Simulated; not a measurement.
**Geometry relaxation, with input and output: ZrSiH₄Cl₃O**

- system: ZrSiH₄Cl₃O, multiplicity 2
- method: UKS PBE/def2-SVP

The input holds or restrains some coordinates. It belongs to a series of runs on one base structure; here: pulled along the bonds that form and break, towards end A. Figures and captions count atoms from 1; the log counts them from 0 in places.

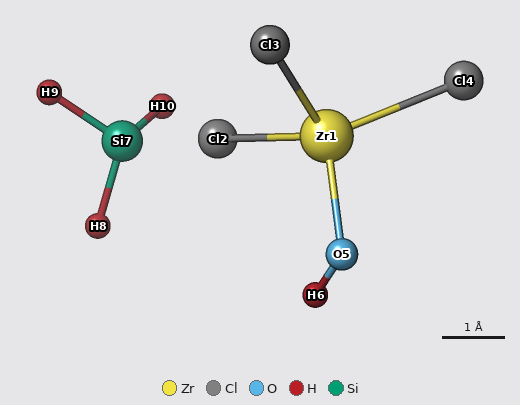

*The structure as given in the input (ball-and-stick view, seen at a tilt; atoms are numbered from 1 in the order of the input). Sticks mark near contacts.*

## Results in brief

- outcome: converged under the restraints of the input
- total energy: −48807.5553 eV
- mean-field energy: −48807.5553 eV
- ⟨S²⟩: 0.752
- largest force (length of the vector) at the end, held atoms and coordinates included: 1.316 eV/Å
- hardware: 4 threads of AMD EPYC (Zen 2), 12 GiB of memory available, shared host
- wall time: 35 s (CPU time 2.2 min)
- peak memory: 0.3 GiB

## Input
```yaml
crystal:
  periodic: [false, false, false]
  atoms:
    - { symbol: Zr, position_ang: [0.0, 0.0, 0.0] }
    - { symbol: Cl, position_ang: [0.0, 0.0, 2.77] }
    - { symbol: Cl, position_ang: [2.3764, 0.0, -0.8392] }
    - { symbol: Cl, position_ang: [-1.1869, 2.0563, -0.8392] }
    - { symbol: O, position_ang: [-0.975, -1.6891, -0.6893] }
    - { symbol: H, position_ang: [-1.4296, -2.1548, 0.0831] }
    - { symbol: Si, position_ang: [0.0, 0.0, 5.2] }
    - { symbol: H, position_ang: [-0.7436, -1.1581, 5.6874] }
    - { symbol: H, position_ang: [1.3747, -0.0649, 5.6874] }
    - { symbol: H, position_ang: [-0.6311, 1.223, 5.6874] }
magnetization:
  spin_polarized: true
  initial_magnetization: 1
basis:
  gaussian: { orbitals: def2-SVP }
hamiltonian:
  xc: pbe
relax:
  f_tol: 0.15
  max_steps: 25
  restrain:
    - { distance: [1, 6], at: 3.33, k: 30.0 }
    - { distance: [0, 1], at: 2.52, k: 30.0 }
```

Launched with:
```bash
dft run input.yaml --threads 4 --pin off --max-ram 5120MiB --backend cpu --events-out ev --progress --plain --runs-dir out
```

## Output
```
The last accepted step is kept in [file] (removed where the run ends without a failure and the disk answers)
Engine: dft, x86_64-unknown-linux-gnu
Functional definition: PBE
  parameter kappa = 0.804
  parameter beta = 0.06672455060314922
  exchange = pbe_x(kappa = kappa, mu = beta*pi^2/3)
  correlation = pbe_c(beta = beta)
1434 factors; their error is unknown
mean field evaluation 1: about -48798.3099 eV, gradient 4.4e1 eV
mean field evaluation 2: about -48576.1989 eV, gradient 1.8e2 eV
mean field evaluation 4: about -48798.2750 eV, gradient 3.4e1 eV
mean field evaluation 8: about -48806.2527 eV, gradient 5.7e-1 eV
mean field evaluation 16: about -48806.1772 eV, gradient 2.1e-3 eV
mean field evaluation 32: about -48805.5815 eV, gradient 5.5e0 eV
mean field -48806.17723670 eV, -1793.5939314337 hartree, gradient 2.8e-5 eV, S^2 0.754361; 7 other end points of the search recorded, 0 dependent functions left out
the calculation of the forces begins
reference -48806.17732248 eV, -1793.5939345859 hartree; 45, 44 occupied and 92, 93 virtual orbitals, 1434 factors
relax step   1: F+E_penalty+E_count = -48806.17723670 eV  Δ(F+E_penalty+E_count) = +0.000e0 eV  max|allowed force component| = 2.172e0 eV/Å  E_restraint = 13.08750000 eV  max|allowed force component, restraints' pulls added| = 3.515e1 eV/Å  Δτ_max = 0.0000 Å  (124 SCF iters, accepted)
  distance Cl 1 - Si 6 = 2.4300 Å
  distance Zr 0 - Cl 1 = 2.7700 Å
these checks for a lower state are left out or cut short: starts, cluster_reference, orbital_swaps, neighbouring_geometries, increment
1434 factors; their error is unknown
mean field -48806.53139856 eV, -1793.6069466420 hartree, gradient 2.5e-5 eV, S^2 0.754204; 0 other end points of the search recorded, 0 dependent functions left out
the calculation of the forces begins
reference -48806.53148477 eV, -1793.6069498102 hartree; 45, 44 occupied and 92, 93 virtual orbitals, 1434 factors
relax step   2: F+E_penalty+E_count = -48806.53139856 eV  Δ(F+E_penalty+E_count) = -3.542e-1 eV  max|allowed force component| = 1.767e0 eV/Å  E_restraint = 4.73349136 eV  max|allowed force component, restraints' pulls added| = 2.008e1 eV/Å  Δτ_max = 0.1949 Å  (42 SCF iters, accepted)
  distance Cl 1 - Si 6 = 2.7711 Å
  distance Zr 0 - Cl 1 = 2.5770 Å
these checks for a lower state are left out or cut short: starts, cluster_reference, orbital_swaps, neighbouring_geometries, increment
1434 factors; their error is unknown
mean field evaluation 64: about -48807.0693 eV, gradient 7.4e-2 eV
mean field -48807.06943349 eV, -1793.6267190608 hartree, gradient 2.6e-5 eV, S^2 0.753921; 0 other end points of the search recorded, 0 dependent functions left out
the calculation of the forces begins
reference -48807.06952011 eV, -1793.6267222440 hartree; 45, 44 occupied and 92, 93 virtual orbitals, 1434 factors
relax step   3: F+E_penalty+E_count = -48807.06943349 eV  Δ(F+E_penalty+E_count) = -5.380e-1 eV  max|allowed force component| = 1.127e0 eV/Å  E_restraint = 0.64372902 eV  max|allowed force component, restraints' pulls added| = 5.075e0 eV/Å  Δτ_max = 0.1969 Å  (40 SCF iters, accepted)
  distance Cl 1 - Si 6 = 3.1401 Å
  distance Zr 0 - Cl 1 = 2.4373 Å
these checks for a lower state are left out or cut short: starts, cluster_reference, orbital_swaps, neighbouring_geometries, increment
1434 factors; their error is unknown
mean field -48807.30433305 eV, -1793.6353514606 hartree, gradient 8.9e-6 eV, S^2 0.753691; 0 other end points of the search recorded, 0 dependent functions left out
the calculation of the forces begins
reference -48807.30441927 eV, -1793.6353546292 hartree; 45, 44 occupied and 92, 93 virtual orbitals, 1434 factors
relax step   4: F+E_penalty+E_count = -48807.30433305 eV  Δ(F+E_penalty+E_count) = -2.349e-1 eV  max|allowed force component| = 1.701e0 eV/Å  E_restraint = 0.02714977 eV  max|allowed force component, restraints' pulls added| = 6.861e-1 eV/Å  Δτ_max = 0.1863 Å  (40 SCF iters, accepted)
  distance Cl 1 - Si 6 = 3.3302 Å
  distance Zr 0 - Cl 1 = 2.4775 Å
these checks for a lower state are left out or cut short: starts, cluster_reference, orbital_swaps, neighbouring_geometries, increment
1434 factors; their error is unknown
mean field -48807.44040869 eV, -1793.6403521482 hartree, gradient 7.8e-6 eV, S^2 0.752368; 0 other end points of the search recorded, 0 dependent functions left out
the calculation of the forces begins
reference -48807.44049543 eV, -1793.6403553358 hartree; 45, 44 occupied and 92, 93 virtual orbitals, 1434 factors
relax step   5: F+E_penalty+E_count = -48807.44040869 eV  Δ(F+E_penalty+E_count) = -1.361e-1 eV  max|allowed force component| = 1.374e0 eV/Å  E_restraint = 0.02269733 eV  max|allowed force component, restraints' pulls added| = 3.581e-1 eV/Å  Δτ_max = 0.2000 Å  (34 SCF iters, accepted)
  distance Cl 1 - Si 6 = 3.3379 Å
  distance Zr 0 - Cl 1 = 2.4819 Å
these checks for a lower state are left out or cut short: starts, cluster_reference, orbital_swaps, neighbouring_geometries, increment
1434 factors; their error is unknown
mean field -48807.47339319 eV, -1793.6415643060 hartree, gradient 1.7e-5 eV, S^2 0.752416; 0 other end points of the search recorded, 0 dependent functions left out
the calculation of the forces begins
reference -48807.47348006 eV, -1793.6415674985 hartree; 45, 44 occupied and 92, 93 virtual orbitals, 1434 factors
relax step   6: F+E_penalty+E_count = -48807.47339319 eV  Δ(F+E_penalty+E_count) = -3.298e-2 eV  max|allowed force component| = 1.354e0 eV/Å  E_restraint = 0.02417259 eV  max|allowed force component, restraints' pulls added| = 3.363e-1 eV/Å  Δτ_max = 0.1198 Å  (32 SCF iters, accepted)
  distance Cl 1 - Si 6 = 3.3358 Å
  distance Zr 0 - Cl 1 = 2.4803 Å
these checks for a lower state are left out or cut short: starts, cluster_reference, orbital_swaps, neighbouring_geometries, increment
1434 factors; their error is unknown
mean field evaluation 96: about -48807.4893 eV, gradient 1.9e-4 eV
mean field -48807.48926776 eV, -1793.6421476858 hartree, gradient 1.6e-5 eV, S^2 0.752486; 0 other end points of the search recorded, 0 dependent functions left out
the calculation of the forces begins
reference -48807.48935485 eV, -1793.6421508862 hartree; 45, 44 occupied and 92, 93 virtual orbitals, 1434 factors
relax step   7: F+E_penalty+E_count = -48807.48926776 eV  Δ(F+E_penalty+E_count) = -1.587e-2 eV  max|allowed force component| = 1.328e0 eV/Å  E_restraint = 0.02529738 eV  max|allowed force component, restraints' pulls added| = 1.132e0 eV/Å  Δτ_max = 0.1927 Å  (38 SCF iters, accepted)
  distance Cl 1 - Si 6 = 3.3334 Å
  distance Zr 0 - Cl 1 = 2.4791 Å
these checks for a lower state are left out or cut short: starts, cluster_reference, orbital_swaps, neighbouring_geometries, increment
1434 factors; their error is unknown
mean field -48807.54017990 eV, -1793.6440186722 hartree, gradient 1.7e-5 eV, S^2 0.752459; 0 other end points of the search recorded, 0 dependent functions left out
the calculation of the forces begins
reference -48807.54026728 eV, -1793.6440218834 hartree; 45, 44 occupied and 92, 93 virtual orbitals, 1434 factors
relax step   8: F+E_penalty+E_count = -48807.54017990 eV  Δ(F+E_penalty+E_count) = -5.091e-2 eV  max|allowed force component| = 1.343e0 eV/Å  E_restraint = 0.02243848 eV  max|allowed force component, restraints' pulls added| = 2.672e-1 eV/Å  Δτ_max = 0.2000 Å  (37 SCF iters, accepted)
  distance Cl 1 - Si 6 = 3.3348 Å
  distance Zr 0 - Cl 1 = 2.4816 Å
these checks for a lower state are left out or cut short: starts, cluster_reference, orbital_swaps, neighbouring_geometries, increment
1434 factors; their error is unknown
mean field -48807.55517534 eV, -1793.6445697447 hartree, gradient 2.1e-5 eV, S^2 0.752453; 0 other end points of the search recorded, 0 dependent functions left out
the calculation of the forces begins
reference -48807.55526286 eV, -1793.6445729610 hartree; 45, 44 occupied and 92, 93 virtual orbitals, 1434 factors
relax step   9: F+E_penalty+E_count = -48807.55517534 eV  Δ(F+E_penalty+E_count) = -1.500e-2 eV  max|allowed force component| = 1.310e0 eV/Å  E_restraint = 0.02478554 eV  max|allowed force component, restraints' pulls added| = 3.408e-2 eV/Å  Δτ_max = 0.1221 Å  (31 SCF iters, accepted)
  distance Cl 1 - Si 6 = 3.3334 Å
  distance Zr 0 - Cl 1 = 2.4795 Å
1434 factors; their error is unknown
mean field evaluation 128: about -48807.5552 eV, gradient 6.3e-3 eV
```

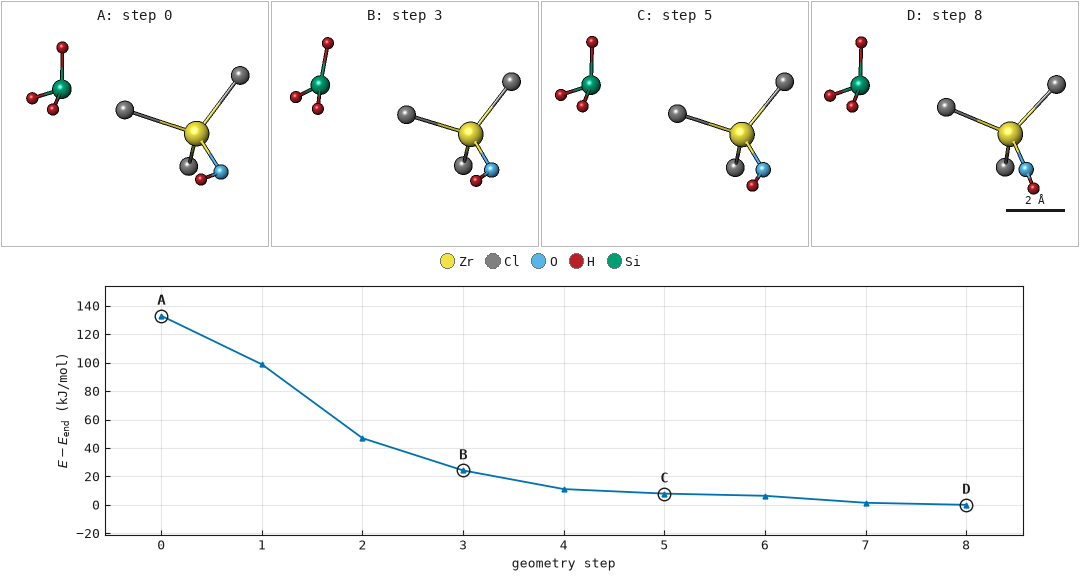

*Frames of the restrained relaxation (ball-and-stick view, seen at a tilt) above the curves, on which the letters mark them (the first geometry is step 0 here and step 1 in the log).*

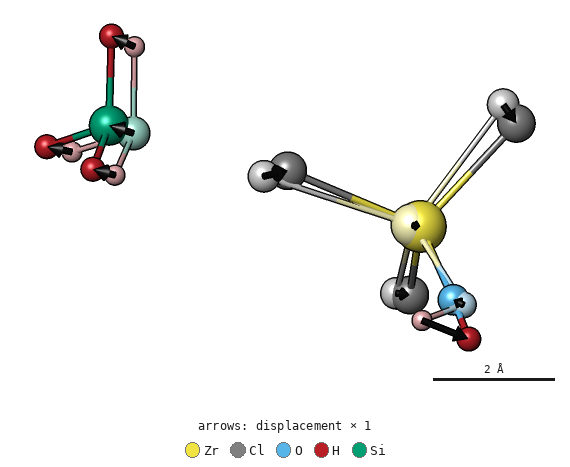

*Start (faint) and end (solid) with the displacements as black arrows, at true length (ball-and-stick view, seen at a tilt). The two geometries are laid on each other by the best rigid fit.*

The energy falls by 133.0 kJ/mol in 8 geometry steps. The largest force component goes from 2.2 to 1.3 eV/Å. H6 moves most after the best rigid fit: 0.85 Å. By element the largest moves are H 0.85 Å, Cl 0.54 Å, Si 0.44 Å, O 0.20 Å, Zr 0.15 Å. Among the contacts that change: Zr1–Cl2 2.770 → 2.479 Å, Zr1–O5 2.069 → 1.892 Å, Zr1–Cl3 2.520 → 2.349 Å, Si7–H10 1.460 → 1.506 Å. Among the angles that change: Zr1–O5–H6 109.5° → 177.6°. (Atoms are counted from 1 in the order of the input.)

```
mean field -48807.55517534 eV, -1793.6445697447 hartree, gradient 2.1e-5 eV, S^2 0.752453; 3 other end points of the search recorded, 0 dependent functions left out
the calculation of the forces begins
reference -48807.55526286 eV, -1793.6445729610 hartree; 45, 44 occupied and 92, 93 virtual orbitals, 1434 factors
Total energy: -48807.55526286 eV, -1793.6445729610 hartree
Atom 0 at     0.016225     0.024962    -0.142301 Å, force     0.062981     0.061186     1.215959 eV/Å
Atom 1 at     0.208791     0.219345     2.322050 Å, force    -0.082165    -0.092214    -1.310300 eV/Å
Atom 2 at     2.143166    -0.114982    -1.130342 Å, force     0.000388    -0.002467    -0.006279 eV/Å
Atom 3 at    -1.145843     1.874241    -1.006622 Å, force     0.001530    -0.000102    -0.008785 eV/Å
Atom 4 at    -0.955180    -1.548122    -0.541954 Å, force     0.006831     0.028443     0.012000 eV/Å
Atom 5 at    -1.487421    -2.333912    -0.737932 Å, force     0.017380     0.009641    -0.009540 eV/Å
Atom 6 at     0.002927     0.025154     5.643435 Å, force    -0.010732    -0.007274     0.105159 eV/Å
Atom 7 at    -0.758475    -1.189983     6.105259 Å, force     0.001748     0.001175     0.000986 eV/Å
Atom 8 at     1.430704    -0.029948     6.117851 Å, force     0.001318     0.000333    -0.000092 eV/Å
Atom 9 at    -0.669995     1.285646     6.118157 Å, force     0.000720     0.001278     0.000891 eV/Å
Dipole moment:    -0.331673    -0.511250    -0.341390 e Å
```

## Trajectory as extended XYZ (Å, eV, eV/Å), 9 frames, from step=1 to step=9
```
10
Properties=species:S:1:pos:R:3:forces:R:3 step=1 energy=-48806.17724
Zr    0.0000    0.0000    0.0000   -0.1479  -0.3869  -1.8465
Cl    0.0000    0.0000    2.7700   -0.0752  -0.0723  -0.6541
Cl    2.3764    0.0000   -0.8392   -1.7168  -0.0137   0.7482
Cl   -1.1869    2.0563   -0.8392    0.8294  -1.4812   0.7498
O    -0.9750   -1.6891   -0.6893    0.6603   1.5797   2.1716
H    -1.4296   -2.1548    0.0831    0.4197   0.3494  -1.0366
Si    0.0000    0.0000    5.2000    0.0457   0.0440  -0.4189
H    -0.7436   -1.1581    5.6874   -0.4384  -0.6809   0.0882
H     1.3747   -0.0649    5.6874    0.7953  -0.0436   0.1024
H    -0.6311    1.2230    5.6874   -0.3721   0.7057   0.0959
10
Properties=species:S:1:pos:R:3:forces:R:3 step=2 energy=-48806.53140
Zr   -0.0004   -0.0020   -0.0018   -0.0409  -0.2094  -0.8274
Cl   -0.0009   -0.0009    2.5752   -0.0706  -0.0719  -1.6097
Cl    2.3572   -0.0002   -0.8307   -1.6522  -0.0215   0.6150
Cl   -1.1776    2.0397   -0.8307    0.7907  -1.4242   0.6231
O    -0.9665   -1.6715   -0.6708    0.6537   1.4858   1.7670
H    -1.4273   -2.1531    0.0762    0.3054   0.2296  -0.8233
Si    0.0004    0.0004    5.3463    0.0150   0.0169  -0.8093
H    -0.7532   -1.1731    5.6946   -0.6334  -0.9858   0.3510
H     1.3925   -0.0658    5.6948    1.1752  -0.0604   0.3587
H    -0.6393    1.2388    5.6947   -0.5429   1.0408   0.3549
10
Properties=species:S:1:pos:R:3:forces:R:3 step=3 energy=-48807.06943
Zr    0.0038    0.0022   -0.0590    0.0294  -0.0128  -0.2002
Cl   -0.0033   -0.0035    2.3783   -0.0418  -0.0405  -1.1267
Cl    2.3157   -0.0010   -0.8196   -1.0616  -0.0310   0.3012
Cl   -1.1579    2.0038   -0.8190    0.5046  -0.9365   0.3193
O    -0.9515   -1.6398   -0.6432    0.3925   0.9163   1.0597
H    -1.4227   -2.1500    0.0633    0.1731   0.1013  -0.5706
Si    0.0006    0.0007    5.5183   -0.0012   0.0007  -0.6228
H    -0.7717   -1.2018    5.7095   -0.5384  -0.8387   0.2794
H     1.4270   -0.0675    5.7096    1.0084  -0.0516   0.2809
H    -0.6552    1.2694    5.7095   -0.4650   0.8928   0.2797
10
Properties=species:S:1:pos:R:3:forces:R:3 step=4 energy=-48807.30433
Zr    0.0213    0.0255   -0.1617   -0.2859  -0.5573   1.7006
Cl   -0.0305   -0.0221    2.3148    0.0289   0.0297  -1.2993
Cl    2.1882   -0.0210   -0.9484    0.6861  -0.0098  -0.2866
Cl   -1.1086    1.8825   -0.9282   -0.3650   0.6072  -0.2838
O    -0.9031   -1.5649   -0.7322   -0.2563  -0.2129   0.5584
H    -1.4183   -2.1393   -0.1164    0.1904   0.1414  -0.5060
Si    0.0097    0.0139    5.6445   -0.0055  -0.0074  -0.5598
H    -0.7791   -1.2153    5.8931   -0.1194  -0.1865   0.2247
H     1.4679   -0.0568    5.8911    0.2286  -0.0081   0.2261
H    -0.6625    1.3100    5.8910   -0.1018   0.2035   0.2257
10
Properties=species:S:1:pos:R:3:forces:R:3 step=5 energy=-48807.44041
Zr    0.0173    0.0214   -0.2280    0.0162  -0.0902   1.2950
Cl   -0.0174    0.0004    2.2536    0.0103   0.0021  -1.3738
Cl    2.2125   -0.0605   -1.0396    0.0859   0.0343  -0.0597
Cl   -1.1557    1.8936   -1.0089   -0.0352   0.0786  -0.0644
O    -0.8841   -1.5710   -0.8090   -0.0928   0.0401   0.3581
H    -1.4494   -2.1629   -0.2735    0.0134  -0.0672  -0.2583
Si    0.0161    0.0238    5.5912    0.0099   0.0130   0.2984
H    -0.7534   -1.1784    6.0848    0.0161   0.0253  -0.0626
H     1.4408   -0.0432    6.0888   -0.0434   0.0019  -0.0663
H    -0.6417    1.2894    6.0884    0.0195  -0.0380  -0.0663
10
Properties=species:S:1:pos:R:3:forces:R:3 step=6 energy=-48807.47339
Zr    0.0274    0.0088   -0.2018    0.1395   0.1868   1.2270
Cl    0.0154    0.0307    2.2783   -0.0032  -0.0278  -1.3537
Cl    2.2162   -0.0462   -1.0509    0.0112   0.0128  -0.0156
Cl   -1.1567    1.8665   -1.0130   -0.0021   0.0295  -0.0148
O    -0.8778   -1.5632   -0.7864   -0.2896  -0.2678   0.3363
H    -1.5067   -2.1913   -0.3748    0.1430   0.0650  -0.2875
Si    0.0180    0.0278    5.6141    0.0057   0.0079   0.1938
H    -0.7511   -1.1790    6.0906    0.0097   0.0156  -0.0273
H     1.4451   -0.0362    6.0973   -0.0267   0.0016  -0.0292
H    -0.6449    1.2945    6.0942    0.0126  -0.0235  -0.0291
10
Properties=species:S:1:pos:R:3:forces:R:3 step=7 energy=-48807.48927
Zr    0.0449    0.0113   -0.1717   -0.0065  -0.0147   1.1096
Cl    0.0397    0.0454    2.3072    0.0224   0.0034  -1.3284
Cl    2.2208   -0.0238   -1.0702   -0.0442  -0.0050   0.0362
Cl   -1.1493    1.8551   -1.0107    0.0195  -0.0178   0.0304
O    -0.8636   -1.5705   -0.7102   -1.1229  -0.9607   0.3992
H    -1.5889   -2.2462   -0.5403    1.1315   0.9934  -0.3569
Si    0.0225    0.0366    5.6405   -0.0067  -0.0059   0.0597
H    -0.7458   -1.1750    6.0960   -0.0025  -0.0048   0.0140
H     1.4512   -0.0236    6.1069    0.0137   0.0006   0.0183
H    -0.6465    1.3031    6.1001   -0.0043   0.0116   0.0178
10
Properties=species:S:1:pos:R:3:forces:R:3 step=8 energy=-48807.54018
Zr    0.0304    0.0190   -0.1569    0.0196   0.0027   1.1367
Cl    0.1719    0.1952    2.3144   -0.0661  -0.0959  -1.3428
Cl    2.1762   -0.0743   -1.1147   -0.0290  -0.0063   0.0134
Cl   -1.1462    1.8627   -1.0151    0.0124  -0.0127   0.0083
O    -0.9189   -1.5603   -0.6132   -0.1921  -0.1510   0.1314
H    -1.5441   -2.3106   -0.6324    0.2604   0.2672  -0.0557
Si    0.0062    0.0221    5.6405   -0.0040  -0.0034   0.0973
H    -0.7579   -1.1918    6.1001   -0.0005  -0.0014   0.0051
H     1.4337   -0.0345    6.1154   -0.0021   0.0009   0.0025
H    -0.6664    1.2847    6.1096    0.0014  -0.0001   0.0037
10
Properties=species:S:1:pos:R:3:forces:R:3 step=9 energy=-48807.55518
Zr    0.0162    0.0250   -0.1423    0.0630   0.0612   1.2160
Cl    0.2088    0.2193    2.3220   -0.0822  -0.0922  -1.3103
Cl    2.1432   -0.1150   -1.1303    0.0004  -0.0025  -0.0063
Cl   -1.1458    1.8742   -1.0066    0.0015  -0.0001  -0.0088
O    -0.9552   -1.5481   -0.5420    0.0068   0.0284   0.0120
H    -1.4874   -2.3339   -0.7379    0.0174   0.0096  -0.0095
Si    0.0029    0.0252    5.6434   -0.0107  -0.0073   0.1052
H    -0.7585   -1.1900    6.1053    0.0017   0.0012   0.0010
H     1.4307   -0.0299    6.1179    0.0013   0.0003  -0.0001
H    -0.6700    1.2856    6.1182    0.0007   0.0013   0.0009
```
